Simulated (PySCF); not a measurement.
# C5H5LaN (charge +3): what the fields show

The calculation's input:

```
mol = gto.M(atom='''
La    -0.33145     0.00000    -1.24146
N      0.26157    -0.00000     0.95572
C      1.35828    -0.00000     1.76458
C     -0.99054    -0.00000     1.50620
C      1.20613    -0.00000     3.14451
C     -1.21497    -0.00000     2.86831
C     -0.08122    -0.00000     3.70384
H      2.34979    -0.00000     1.29796
H     -1.88164    -0.00000     0.82983
H      2.09872    -0.00000     3.78055
H     -2.23191    -0.00000     3.27467
H     -0.20927    -0.00000     4.79403''',
    basis={'La': 'lcecp-1-SVP', 'N': 'def2-SVP', 'C': 'def2-SVP', 'H': 'def2-SVP'},
    ecp={'La': 'lcecp-1-SVP'},
    charge=3, spin=0)
mf = dft.RKS(mol, xc='PBE0')
mf.grids.atom_grid = (75, 302)  # f atoms: at least (60, 302), unpruned
mf = mf.density_fit()  # La AutoAux, N def2-universal-JKFIT, C def2-universal-JKFIT, H def2-universal-JKFIT
mf.conv_tol = 1e-09; mf.max_cycle = 55
mf.kernel(dm0)
```

Launched as:

```sh
OMP_NUM_THREADS=4 python run.py
```

Core potentials replace the inner electrons of La.

The calculation used RKS PBE0, La lcecp-1-SVP with ECP46, N def2-SVP, C def2-SVP, H def2-SVP; non-relativistic Hamiltonian with scalar-relativistic core potentials where named; density fitting (PySCF 2.14.0).

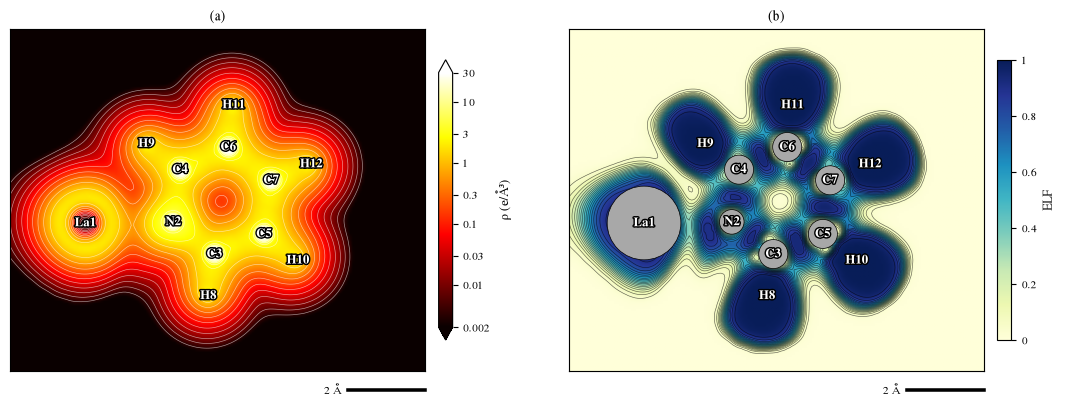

Figure 1. (a) electron density; (b) ELF on the molecular plane. Grey discs cover the atomic cores in the ELF map.

Q: What does the map show?

A: Atoms in the plane: La, N, C and H. C–N (1.36 Å): ρ at the midpoint is about 2.3 e/Å³, with its minimum of 2 e/Å³ about 0.5 Å from C; the ELF peaks at about 0.90 between the atoms (localised, covalent bonding). C–C (1.38 Å): ρ is about 2.1 e/Å³ halfway; the ELF peaks at about 0.95 between the atoms; localised, covalent bonding. La–N (2.28 Å): the density is about 0.67 e/Å³ at the midpoint; the ELF peaks at about 0.90 in the valence shell of N, 0.7 Å from its nucleus, and drops to about 0.35 between the two atoms (a closed-shell, largely ionic contact). C–La (2.83 Å): ρ is about 0.22 e/Å³ halfway; the ELF is about 0.05 at the midpoint. C–H (1.10 Å): ρ is about 2 e/Å³ halfway; the ELF climbs to about 1 towards the hydrogen, as it does in any bond to H (an ordinary covalent bond to hydrogen).

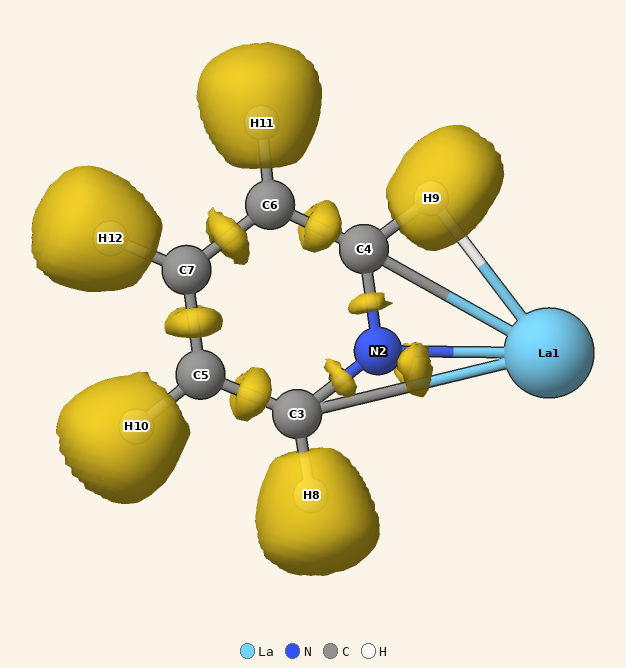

Figure 2. Isosurface of the electron localisation function at 0.85 (yellow), seen across its widest extent. Only the valence region is drawn (cores and ρ < 0.01 e/Å³ removed).

Q: What do the ELF domains correspond to?

A: At this value the surface marks out four regions between bonded C–C atoms (shared pairs), two regions between bonded C–N atoms (shared pairs), five regions around hydrogen nuclei and one lobe of the valence shell of N pointing towards La.

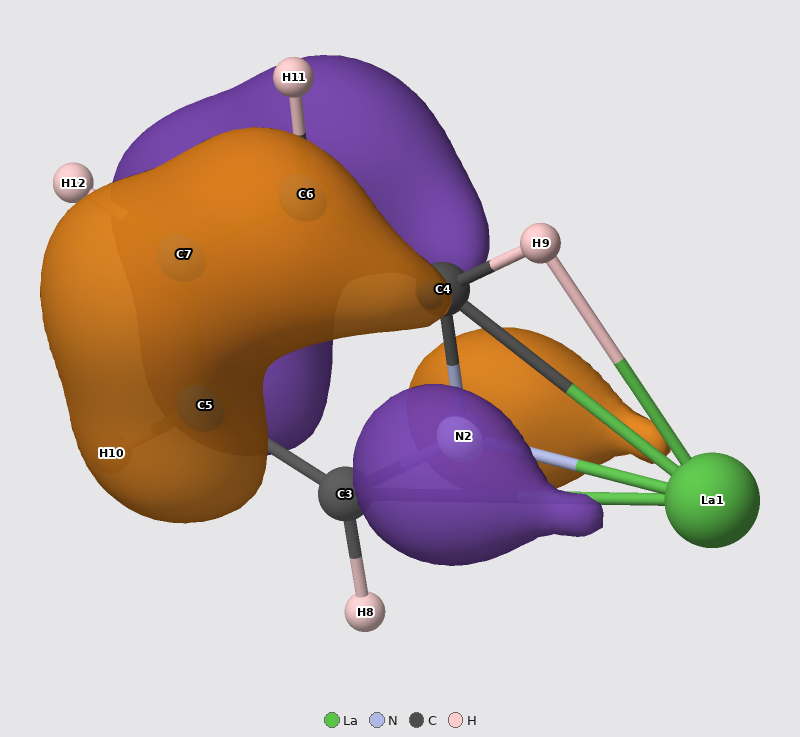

Figure 3. The HOMO−1 at ±0.1 Å⁻³ᐟ² (orange and purple are the two phases), seen at a tilt.

Q: What is the character of this orbital?

A: By Hirshfeld shares it lies mainly on C7 (about 30 %), C6 (about 25 %), C5 (about 15 %) and N2 (about 15 %); it changes sign across the molecular plane (π type); π-bonding across C5–C7 and C6–C7. Its energy is −21.28 eV.

Cost: the PySCF run behind this (12 atoms in its input) took 30 s of wall time on 4 threads of Intel Xeon at 2.7 GHz. The host was shared with other jobs, which can slow a run.
